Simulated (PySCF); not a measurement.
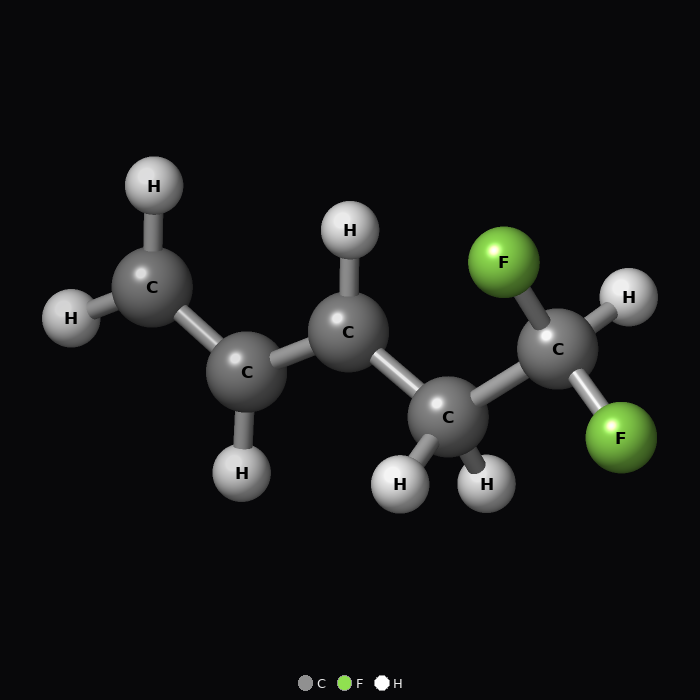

State: charge +1, singlet. Geometry: an image of a reaction path computed with GFN2-xTB, not a minimum. Level of theory: PBE0/pcSseg-1, gas phase (PySCF 2.14.0).

What does the calculation give?

The species is C5H7F2(+) (`C=C[CH+]CC(F)F`).
- HOMO energy (Kohn–Sham orbital): −14.09 eV
- LUMO energy (Kohn–Sham orbital): −9.64 eV
- HOMO–LUMO gap: 4.45 eV

Timing: the PBE0/pcSseg-1 NMR shielding run behind this (14 atoms in its input) took 39 s of wall time on one thread (processor not recorded).
